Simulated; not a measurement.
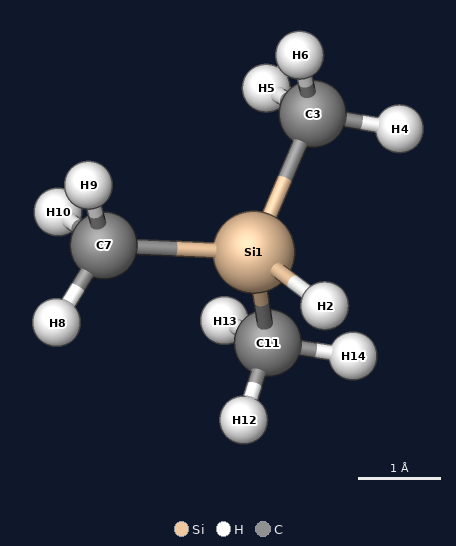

**Figure 1.** The input geometry (ball-and-stick view, seen at a tilt; atoms are numbered from 1 in the order of the input).

## Molecular dynamics, with input and output: C₃H₁₀Si (part 1 of 4)

The run: molecular dynamics of C₃H₁₀Si. Method and program: RKS PBE0-D4/def2-SVP.

One setting was made poor on purpose. It belongs to a series of runs on one base structure; here: dynamics from the last frame of an earlier run. Figures and captions count atoms from 1; the log counts them from 0 in places.

## The input
```yaml
crystal:
  periodic: [false, false, false]
  atoms:
    - { symbol: Si, position_ang: [0.019771, -0.033172, 0.01059] }
    - { symbol: H, position_ang: [-0.01541, -0.387668, 1.4787] }
    - { symbol: C, position_ang: [1.814621, 0.000694, -0.666947] }
    - { symbol: H, position_ang: [2.279948, -0.944063, -0.34664] }
    - { symbol: H, position_ang: [1.744439, 0.066838, -1.766798] }
    - { symbol: H, position_ang: [2.305411, 0.889593, -0.282114] }
    - { symbol: C, position_ang: [-0.975094, 1.537077, -0.390262] }
    - { symbol: H, position_ang: [-2.077342, 1.614179, -0.129764] }
    - { symbol: H, position_ang: [-0.485613, 2.458538, -0.016709] }
    - { symbol: H, position_ang: [-0.964075, 1.647674, -1.509889] }
    - { symbol: C, position_ang: [-0.78032, -1.489636, -0.827018] }
    - { symbol: H, position_ang: [-1.719992, -1.532174, -0.32707] }
    - { symbol: H, position_ang: [-0.862499, -1.473046, -1.904942] }
    - { symbol: H, position_ang: [-0.308146, -2.39037, -0.492207] }
basis:
  gaussian: { orbitals: def2-SVP }
hamiltonian:
  xc: pbe0
  dispersion: d4
md:
  timestep: 0.5
  n_steps: 100
  ensemble: nvt_langevin
  temperature: 500.0
  initial_velocities: maxwell_boltzmann
  seed: 320084
  friction: 0.5
```

Hardware: 2 threads of Intel Xeon @ 2.50GHz (Skylake/Cascade Lake), 12 GiB of memory available, shared host.

Command:
```bash
dft run input.yaml --threads 2 --pin off --max-ram 3072MiB --backend cpu --events-out ev --progress --plain --runs-dir out
```

## Log
```
Engine: dft, x86_64-unknown-linux-gnu
Functional definition: PBE0
  parameter a = 0.25
  parameter kappa = 0.804
  parameter beta = 0.06672455060314922
  exchange = (1 - a)*pbe_x(kappa = kappa, mu = beta*pi^2/3) + a*exact_x
  correlation = pbe_c(beta = beta)
1213 factors; integrals over basis functions are off by at most 4.3e-4 eV
mean field evaluation 1: about -11130.0381 eV, gradient 6.5e1 eV
mean field evaluation 2: about -11127.8322 eV, gradient 6.8e1 eV
mean field evaluation 4: about -11140.1327 eV, gradient 1.0e0 eV
mean field evaluation 8: about -11140.1451 eV, gradient 1.5e-2 eV
mean field -11140.14510200 eV, -409.3927814368 hartree, gradient 4.7e-5 eV, S^2 0.000000; 0 other end points of the search recorded, 0 dependent functions left out
the calculation of the forces begins
reference -11140.14513090 eV, -409.3927824992 hartree; 21, 21 occupied and 89, 89 virtual orbitals, 1213 factors
md step     0: t =     0.00 fs  T =   464.3 K  F+E_penalty+E_count = -11140.36355791 eV  E_kin = 0.840190 eV  (23 SCF iters)
these checks for a lower state are left out or cut short: starts, cluster_reference, orbital_swaps, neighbouring_geometries, increment
1213 factors; integrals over basis functions are off by at most 4.6e-4 eV
mean field evaluation 16: about -11140.1125 eV, gradient 5.9e-3 eV
mean field -11140.12247602 eV, -409.3919499473 hartree, gradient 3.6e-5 eV, S^2 0.000000; 0 other end points of the search recorded, 0 dependent functions left out
the calculation of the forces begins
reference -11140.12250491 eV, -409.3919510091 hartree; 21, 21 occupied and 89, 89 virtual orbitals, 1213 factors
md step     1: t =     0.50 fs  T =   516.3 K  F+E_penalty+E_count = -11140.34087164 eV  E_kin = 0.934329 eV  (24 SCF iters, 3 dispersion substeps)
[... from here on the SCF iterations and repeated set-up lines of each step are left out, up to the last step ...]
md step     2: t =     1.00 fs  T =   424.8 K  F+E_penalty+E_count = -11140.31574950 eV  E_kin = 0.768750 eV  (24 SCF iters, 3 dispersion substeps)
md step     3: t =     1.50 fs  T =   449.2 K  F+E_penalty+E_count = -11140.28197522 eV  E_kin = 0.812830 eV  (24 SCF iters, 3 dispersion substeps)
md step     4: t =     2.00 fs  T =   405.4 K  F+E_penalty+E_count = -11140.25103752 eV  E_kin = 0.733639 eV  (24 SCF iters, 3 dispersion substeps)
md step     5: t =     2.50 fs  T =   409.3 K  F+E_penalty+E_count = -11140.23386361 eV  E_kin = 0.740692 eV  (24 SCF iters, 3 dispersion substeps)
md step     6: t =     3.00 fs  T =   279.8 K  F+E_penalty+E_count = -11140.22430891 eV  E_kin = 0.506377 eV  (24 SCF iters, 3 dispersion substeps)
md step     7: t =     3.50 fs  T =   391.0 K  F+E_penalty+E_count = -11140.22873326 eV  E_kin = 0.707628 eV  (24 SCF iters, 3 dispersion substeps)
md step     8: t =     4.00 fs  T =   378.9 K  F+E_penalty+E_count = -11140.23217742 eV  E_kin = 0.685734 eV  (24 SCF iters, 3 dispersion substeps)
md step     9: t =     4.50 fs  T =   471.5 K  F+E_penalty+E_count = -11140.23742277 eV  E_kin = 0.853160 eV  (24 SCF iters, 3 dispersion substeps)
md step    10: t =     5.00 fs  T =   574.6 K  F+E_penalty+E_count = -11140.26703388 eV  E_kin = 1.039754 eV  (23 SCF iters, 3 dispersion substeps)
md step    11: t =     5.50 fs  T =   549.1 K  F+E_penalty+E_count = -11140.30755639 eV  E_kin = 0.993706 eV  (23 SCF iters, 3 dispersion substeps)
md step    12: t =     6.00 fs  T =   498.4 K  F+E_penalty+E_count = -11140.32642746 eV  E_kin = 0.901887 eV  (23 SCF iters, 3 dispersion substeps)
md step    13: t =     6.50 fs  T =   489.9 K  F+E_penalty+E_count = -11140.31955192 eV  E_kin = 0.886619 eV  (23 SCF iters, 3 dispersion substeps)
md step    14: t =     7.00 fs  T =   522.2 K  F+E_penalty+E_count = -11140.30173590 eV  E_kin = 0.944925 eV  (23 SCF iters, 3 dispersion substeps)
md step    15: t =     7.50 fs  T =   666.6 K  F+E_penalty+E_count = -11140.29726400 eV  E_kin = 1.206305 eV  (23 SCF iters, 3 dispersion substeps)
md step    16: t =     8.00 fs  T =   502.1 K  F+E_penalty+E_count = -11140.29989912 eV  E_kin = 0.908598 eV  (23 SCF iters, 3 dispersion substeps)
md step    17: t =     8.50 fs  T =   465.5 K  F+E_penalty+E_count = -11140.27863152 eV  E_kin = 0.842367 eV  (23 SCF iters, 3 dispersion substeps)
md step    18: t =     9.00 fs  T =   445.1 K  F+E_penalty+E_count = -11140.27569534 eV  E_kin = 0.805477 eV  (23 SCF iters, 3 dispersion substeps)
md step    19: t =     9.50 fs  T =   527.5 K  F+E_penalty+E_count = -11140.32519914 eV  E_kin = 0.954609 eV  (24 SCF iters, 3 dispersion substeps)
md step    20: t =    10.00 fs  T =   554.7 K  F+E_penalty+E_count = -11140.37641446 eV  E_kin = 1.003762 eV  (23 SCF iters, 3 dispersion substeps)
md step    21: t =    10.50 fs  T =   502.1 K  F+E_penalty+E_count = -11140.37356978 eV  E_kin = 0.908622 eV  (23 SCF iters, 3 dispersion substeps)
md step    22: t =    11.00 fs  T =   551.2 K  F+E_penalty+E_count = -11140.32135231 eV  E_kin = 0.997457 eV  (23 SCF iters, 3 dispersion substeps)
md step    23: t =    11.50 fs  T =   495.8 K  F+E_penalty+E_count = -11140.24351460 eV  E_kin = 0.897266 eV  (23 SCF iters, 3 dispersion substeps)
md step    24: t =    12.00 fs  T =   428.0 K  F+E_penalty+E_count = -11140.17212213 eV  E_kin = 0.774463 eV  (24 SCF iters, 3 dispersion substeps)
md step    25: t =    12.50 fs  T =   558.3 K  F+E_penalty+E_count = -11140.12891448 eV  E_kin = 1.010250 eV  (24 SCF iters, 3 dispersion substeps)
md step    26: t =    13.00 fs  T =   596.1 K  F+E_penalty+E_count = -11140.09004834 eV  E_kin = 1.078667 eV  (24 SCF iters, 3 dispersion substeps)
md step    27: t =    13.50 fs  T =   414.9 K  F+E_penalty+E_count = -11140.07686188 eV  E_kin = 0.750831 eV  (24 SCF iters, 3 dispersion substeps)
md step    28: t =    14.00 fs  T =   500.7 K  F+E_penalty+E_count = -11140.08154023 eV  E_kin = 0.906084 eV  (24 SCF iters, 3 dispersion substeps)
md step    29: t =    14.50 fs  T =   527.2 K  F+E_penalty+E_count = -11140.06848065 eV  E_kin = 0.954012 eV  (24 SCF iters, 3 dispersion substeps)
md step    30: t =    15.00 fs  T =   552.9 K  F+E_penalty+E_count = -11140.05175115 eV  E_kin = 1.000540 eV  (24 SCF iters, 3 dispersion substeps)
md step    31: t =    15.50 fs  T =   573.2 K  F+E_penalty+E_count = -11140.04669813 eV  E_kin = 1.037276 eV  (24 SCF iters, 3 dispersion substeps)
md step    32: t =    16.00 fs  T =   511.5 K  F+E_penalty+E_count = -11140.04560220 eV  E_kin = 0.925586 eV  (23 SCF iters, 3 dispersion substeps)
md step    33: t =    16.50 fs  T =   676.8 K  F+E_penalty+E_count = -11140.06907049 eV  E_kin = 1.224767 eV  (24 SCF iters, 3 dispersion substeps)
md step    34: t =    17.00 fs  T =   608.2 K  F+E_penalty+E_count = -11140.10243147 eV  E_kin = 1.100676 eV  (23 SCF iters, 3 dispersion substeps)
md step    35: t =    17.50 fs  T =   545.7 K  F+E_penalty+E_count = -11140.09438188 eV  E_kin = 0.987447 eV  (24 SCF iters, 3 dispersion substeps)
md step    36: t =    18.00 fs  T =   411.9 K  F+E_penalty+E_count = -11140.06064532 eV  E_kin = 0.745357 eV  (24 SCF iters, 3 dispersion substeps)
md step    37: t =    18.50 fs  T =   406.6 K  F+E_penalty+E_count = -11140.02970918 eV  E_kin = 0.735733 eV  (24 SCF iters, 3 dispersion substeps)
md step    38: t =    19.00 fs  T =   417.4 K  F+E_penalty+E_count = -11140.01055397 eV  E_kin = 0.755258 eV  (24 SCF iters, 3 dispersion substeps)
md step    39: t =    19.50 fs  T =   521.3 K  F+E_penalty+E_count = -11140.02188569 eV  E_kin = 0.943436 eV  (24 SCF iters, 3 dispersion substeps)
md step    40: t =    20.00 fs  T =   442.6 K  F+E_penalty+E_count = -11140.04807065 eV  E_kin = 0.800984 eV  (24 SCF iters, 3 dispersion substeps)
md step    41: t =    20.50 fs  T =   495.1 K  F+E_penalty+E_count = -11140.07780698 eV  E_kin = 0.895866 eV  (23 SCF iters, 3 dispersion substeps)
md step    42: t =    21.00 fs  T =   497.4 K  F+E_penalty+E_count = -11140.08500978 eV  E_kin = 0.900041 eV  (23 SCF iters, 3 dispersion substeps)
md step    43: t =    21.50 fs  T =   479.9 K  F+E_penalty+E_count = -11140.09624601 eV  E_kin = 0.868357 eV  (24 SCF iters, 3 dispersion substeps)
md step    44: t =    22.00 fs  T =   439.8 K  F+E_penalty+E_count = -11140.08691827 eV  E_kin = 0.795886 eV  (24 SCF iters, 3 dispersion substeps)
md step    45: t =    22.50 fs  T =   494.1 K  F+E_penalty+E_count = -11140.05414366 eV  E_kin = 0.894152 eV  (24 SCF iters, 3 dispersion substeps)
md step    46: t =    23.00 fs  T =   406.4 K  F+E_penalty+E_count = -11140.00828916 eV  E_kin = 0.735391 eV  (24 SCF iters, 3 dispersion substeps)
md step    47: t =    23.50 fs  T =   642.1 K  F+E_penalty+E_count = -11139.94428032 eV  E_kin = 1.161990 eV  (24 SCF iters, 3 dispersion substeps)
md step    48: t =    24.00 fs  T =   515.5 K  F+E_penalty+E_count = -11139.89668843 eV  E_kin = 0.932892 eV  (24 SCF iters, 3 dispersion substeps)
md step    49: t =    24.50 fs  T =   518.6 K  F+E_penalty+E_count = -11139.89055982 eV  E_kin = 0.938416 eV  (24 SCF iters, 3 dispersion substeps)
md step    50: t =    25.00 fs  T =   531.7 K  F+E_penalty+E_count = -11139.90316482 eV  E_kin = 0.962248 eV  (24 SCF iters, 3 dispersion substeps)
md step    51: t =    25.50 fs  T =   608.8 K  F+E_penalty+E_count = -11139.89682922 eV  E_kin = 1.101794 eV  (24 SCF iters, 3 dispersion substeps)
md step    52: t =    26.00 fs  T =   551.3 K  F+E_penalty+E_count = -11139.88723262 eV  E_kin = 0.997617 eV  (24 SCF iters, 3 dispersion substeps)
md step    53: t =    26.50 fs  T =   387.7 K  F+E_penalty+E_count = -11139.89826582 eV  E_kin = 0.701515 eV  (24 SCF iters, 3 dispersion substeps)
md step    54: t =    27.00 fs  T =   374.9 K  F+E_penalty+E_count = -11139.90050644 eV  E_kin = 0.678453 eV  (24 SCF iters, 3 dispersion substeps)
md step    55: t =    27.50 fs  T =   575.6 K  F+E_penalty+E_count = -11139.89211888 eV  E_kin = 1.041610 eV  (24 SCF iters, 3 dispersion substeps)
md step    56: t =    28.00 fs  T =   701.4 K  F+E_penalty+E_count = -11139.89640135 eV  E_kin = 1.269309 eV  (24 SCF iters, 3 dispersion substeps)
md step    57: t =    28.50 fs  T =   736.3 K  F+E_penalty+E_count = -11139.89394824 eV  E_kin = 1.332421 eV  (24 SCF iters, 3 dispersion substeps)
md step    58: t =    29.00 fs  T =   557.9 K  F+E_penalty+E_count = -11139.88862180 eV  E_kin = 1.009534 eV  (24 SCF iters, 3 dispersion substeps)
md step    59: t =    29.50 fs  T =   502.5 K  F+E_penalty+E_count = -11139.88204177 eV  E_kin = 0.909409 eV  (24 SCF iters, 3 dispersion substeps)
md step    60: t =    30.00 fs  T =   389.6 K  F+E_penalty+E_count = -11139.86469191 eV  E_kin = 0.705058 eV  (24 SCF iters, 3 dispersion substeps)
md step    61: t =    30.50 fs  T =   367.8 K  F+E_penalty+E_count = -11139.84858521 eV  E_kin = 0.665556 eV  (24 SCF iters, 3 dispersion substeps)
md step    62: t =    31.00 fs  T =   340.2 K  F+E_penalty+E_count = -11139.83417598 eV  E_kin = 0.615579 eV  (24 SCF iters, 3 dispersion substeps)
md step    63: t =    31.50 fs  T =   381.1 K  F+E_penalty+E_count = -11139.80417091 eV  E_kin = 0.689567 eV  (24 SCF iters, 3 dispersion substeps)
md step    64: t =    32.00 fs  T =   339.5 K  F+E_penalty+E_count = -11139.78054841 eV  E_kin = 0.614373 eV  (24 SCF iters, 3 dispersion substeps)
md step    65: t =    32.50 fs  T =   436.5 K  F+E_penalty+E_count = -11139.80586361 eV  E_kin = 0.789871 eV  (24 SCF iters, 3 dispersion substeps)
md step    66: t =    33.00 fs  T =   537.0 K  F+E_penalty+E_count = -11139.90037391 eV  E_kin = 0.971841 eV  (24 SCF iters, 3 dispersion substeps)
md step    67: t =    33.50 fs  T =   539.5 K  F+E_penalty+E_count = -11140.01194729 eV  E_kin = 0.976366 eV  (24 SCF iters, 3 dispersion substeps)
md step    68: t =    34.00 fs  T =   736.1 K  F+E_penalty+E_count = -11140.10604682 eV  E_kin = 1.332017 eV  (24 SCF iters, 3 dispersion substeps)
md step    69: t =    34.50 fs  T =   525.3 K  F+E_penalty+E_count = -11140.17426558 eV  E_kin = 0.950659 eV  (24 SCF iters, 3 dispersion substeps)
md step    70: t =    35.00 fs  T =   550.8 K  F+E_penalty+E_count = -11140.17870877 eV  E_kin = 0.996711 eV  (24 SCF iters, 3 dispersion substeps)
md step    71: t =    35.50 fs  T =   514.1 K  F+E_penalty+E_count = -11140.13917143 eV  E_kin = 0.930356 eV  (24 SCF iters, 3 dispersion substeps)
md step    72: t =    36.00 fs  T =   484.1 K  F+E_penalty+E_count = -11140.07735203 eV  E_kin = 0.876100 eV  (24 SCF iters, 3 dispersion substeps)
md step    73: t =    36.50 fs  T =   602.8 K  F+E_penalty+E_count = -11140.03524097 eV  E_kin = 1.090839 eV  (24 SCF iters, 3 dispersion substeps)
md step    74: t =    37.00 fs  T =   490.1 K  F+E_penalty+E_count = -11140.01470939 eV  E_kin = 0.886859 eV  (24 SCF iters, 3 dispersion substeps)
md step    75: t =    37.50 fs  T =   619.6 K  F+E_penalty+E_count = -11140.00407102 eV  E_kin = 1.121314 eV  (24 SCF iters, 3 dispersion substeps)
md step    76: t =    38.00 fs  T =   523.9 K  F+E_penalty+E_count = -11139.98820689 eV  E_kin = 0.948040 eV  (24 SCF iters, 3 dispersion substeps)
md step    77: t =    38.50 fs  T =   762.4 K  F+E_penalty+E_count = -11139.96126876 eV  E_kin = 1.379734 eV  (24 SCF iters, 3 dispersion substeps)
md step    78: t =    39.00 fs  T =   498.8 K  F+E_penalty+E_count = -11139.89228766 eV  E_kin = 0.902718 eV  (24 SCF iters, 3 dispersion substeps)
md step    79: t =    39.50 fs  T =   499.5 K  F+E_penalty+E_count = -11139.82385654 eV  E_kin = 0.903996 eV  (24 SCF iters, 3 dispersion substeps)
md step    80: t =    40.00 fs  T =   501.3 K  F+E_penalty+E_count = -11139.78495666 eV  E_kin = 0.907226 eV  (24 SCF iters, 3 dispersion substeps)
md step    81: t =    40.50 fs  T =   612.8 K  F+E_penalty+E_count = -11139.80164516 eV  E_kin = 1.108997 eV  (24 SCF iters, 3 dispersion substeps)
md step    82: t =    41.00 fs  T =   493.1 K  F+E_penalty+E_count = -11139.83812572 eV  E_kin = 0.892294 eV  (24 SCF iters, 3 dispersion substeps)
md step    83: t =    41.50 fs  T =   495.0 K  F+E_penalty+E_count = -11139.88253958 eV  E_kin = 0.895802 eV  (24 SCF iters, 3 dispersion substeps)
md step    84: t =    42.00 fs  T =   545.6 K  F+E_penalty+E_count = -11139.93239673 eV  E_kin = 0.987346 eV  (24 SCF iters, 3 dispersion substeps)
md step    85: t =    42.50 fs  T =   516.3 K  F+E_penalty+E_count = -11139.96750862 eV  E_kin = 0.934401 eV  (24 SCF iters, 3 dispersion substeps)
md step    86: t =    43.00 fs  T =   479.8 K  F+E_penalty+E_count = -11139.98135661 eV  E_kin = 0.868346 eV  (24 SCF iters, 3 dispersion substeps)
md step    87: t =    43.50 fs  T =   479.6 K  F+E_penalty+E_count = -11139.98155499 eV  E_kin = 0.867842 eV  (24 SCF iters, 3 dispersion substeps)
md step    88: t =    44.00 fs  T =   492.0 K  F+E_penalty+E_count = -11140.00303606 eV  E_kin = 0.890378 eV  (24 SCF iters, 3 dispersion substeps)
md step    89: t =    44.50 fs  T =   494.6 K  F+E_penalty+E_count = -11140.00801757 eV  E_kin = 0.895072 eV  (24 SCF iters, 3 dispersion substeps)
md step    90: t =    45.00 fs  T =   533.6 K  F+E_penalty+E_count = -11139.96665531 eV  E_kin = 0.965663 eV  (24 SCF iters, 3 dispersion substeps)
md step    91: t =    45.50 fs  T =   515.5 K  F+E_penalty+E_count = -11139.91135814 eV  E_kin = 0.932884 eV  (24 SCF iters, 3 dispersion substeps)
md step    92: t =    46.00 fs  T =   449.6 K  F+E_penalty+E_count = -11139.87909935 eV  E_kin = 0.813629 eV  (24 SCF iters, 3 dispersion substeps)
md step    93: t =    46.50 fs  T =   425.3 K  F+E_penalty+E_count = -11139.86500937 eV  E_kin = 0.769572 eV  (24 SCF iters, 3 dispersion substeps)
md step    94: t =    47.00 fs  T =   436.5 K  F+E_penalty+E_count = -11139.87687993 eV  E_kin = 0.789848 eV  (24 SCF iters, 3 dispersion substeps)
md step    95: t =    47.50 fs  T =   598.3 K  F+E_penalty+E_count = -11139.95968033 eV  E_kin = 1.082703 eV  (24 SCF iters, 3 dispersion substeps)
md step    96: t =    48.00 fs  T =   650.3 K  F+E_penalty+E_count = -11140.06345094 eV  E_kin = 1.176785 eV  (24 SCF iters, 3 dispersion substeps)
md step    97: t =    48.50 fs  T =   676.2 K  F+E_penalty+E_count = -11140.12591474 eV  E_kin = 1.223639 eV  (24 SCF iters, 3 dispersion substeps)
md step    98: t =    49.00 fs  T =   597.2 K  F+E_penalty+E_count = -11140.13653959 eV  E_kin = 1.080717 eV  (24 SCF iters, 3 dispersion substeps)
md step    99: t =    49.50 fs  T =   663.3 K  F+E_penalty+E_count = -11140.11985663 eV  E_kin = 1.200419 eV  (23 SCF iters, 3 dispersion substeps)
these checks for a lower state are left out or cut short: starts, cluster_reference, orbital_swaps, neighbouring_geometries, increment
1213 factors; integrals over basis functions are off by at most 5.2e-4 eV
mean field -11139.84391153 eV, -409.3817128915 hartree, gradient 4.3e-5 eV, S^2 0.000000; 0 other end points of the search recorded, 0 dependent functions left out
the calculation of the forces begins
reference -11139.84394053 eV, -409.3817139571 hartree; 21, 21 occupied and 89, 89 virtual orbitals, 1213 factors
1213 factors; integrals over basis functions are off by at most 5.2e-4 eV
mean field evaluation 576: about -11139.8439 eV, gradient 4.3e-5 eV
mean field -11139.84391153 eV, -409.3817128915 hartree, gradient 4.3e-5 eV, S^2 0.000000; 1 other end points of the search recorded, 0 dependent functions left out
the calculation of the forces begins
reference -11139.84394053 eV, -409.3817139571 hartree; 21, 21 occupied and 89, 89 virtual orbitals, 1213 factors
md step   100: t =    50.00 fs  T =   654.7 K  F+E_penalty+E_count = -11140.05987345 eV  E_kin = 1.184762 eV  (24 SCF iters, 3 dispersion substeps)
```

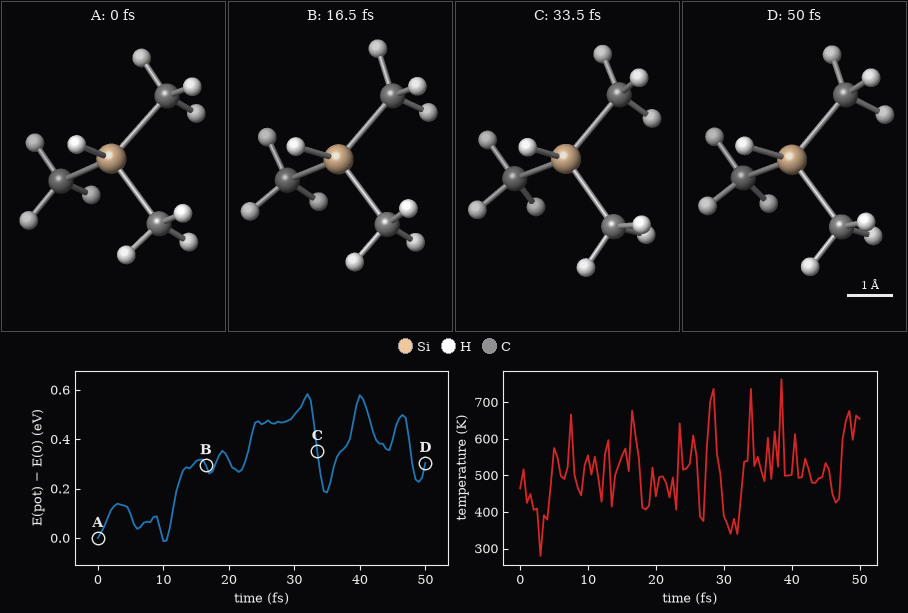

**Figure 2.** Frames of the molecular dynamics (ball-and-stick, seen at a tilt) above the curves, on which the letters mark them. The trajectory kept here has 101 frames over 50 fs. The temperature starts at 464 K, ranges from 280 to 762 K and averages 529 K over the second half. The potential energy ends 0.304 eV above its first value. After an unweighted best fit of the last frame on the first, the root-mean-square displacement is 0.24 Å, and H8 has moved furthest (0.44 Å).

```
Total energy: -11140.05990245 eV, -409.3896504113 hartree
Atom 0 at     0.037136     0.012619     0.021520 Å, force     1.119857    -0.140093     0.052789 eV/Å
Atom 1 at    -0.187335    -0.007026     1.532256 Å, force     0.455920    -0.395154    -0.374820 eV/Å
Atom 2 at     1.872765     0.116707    -0.598342 Å, force     0.217317    -1.305315    -1.278826 eV/Å
Atom 3 at     2.478532    -0.738800    -0.229032 Å, force    -0.190889     0.179959     0.277246 eV/Å
Atom 4 at     1.895716    -0.124852    -1.725498 Å, force    -0.393665     0.494437     1.198934 eV/Å
Atom 5 at     2.524158     1.004033    -0.496666 Å, force    -0.558042     0.121948     0.321478 eV/Å
Atom 6 at    -0.832769     1.589593    -0.421074 Å, force     0.407391     2.200824     1.246920 eV/Å
Atom 7 at    -1.756750     1.553277     0.182398 Å, force    -0.260955     0.062705    -0.364749 eV/Å
Atom 8 at    -0.323566     2.624971    -0.034112 Å, force    -0.840654    -2.538144    -1.200570 eV/Å
```

Cost: the PBE0-D4/def2-SVP dynamics run behind this (14 atoms in its input) needed 4.8 min of wall time on 2 threads of Intel Xeon Platinum 8259CL (Skylake/Cascade Lake). The machine was shared, and the program was a development build.
